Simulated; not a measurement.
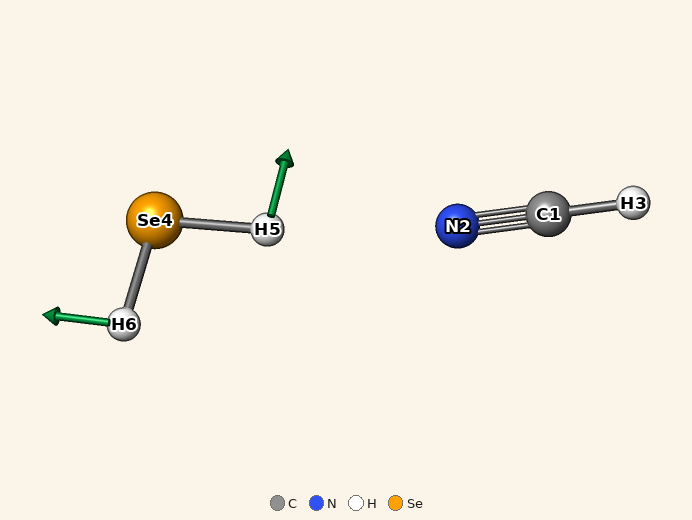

The arrows show one normal mode. Harmonic vibrations computed with RKS PBE0-D4/def2-TZVP at a stationary point of the same level.

### What kind of motion is it?

Mostly H–Se–H bending.

### Estimate its harmonic wavenumber.

1072 cm⁻¹; it is mode 8 of 12 counted from the lowest.

The PBE0-D4/def2-TZVP vibrational analysis behind this (6 atoms in its input) needed 50 s of wall time on 2 threads of Intel Xeon Platinum 8559C. The host was shared, so the time is rough. The program was a development build.
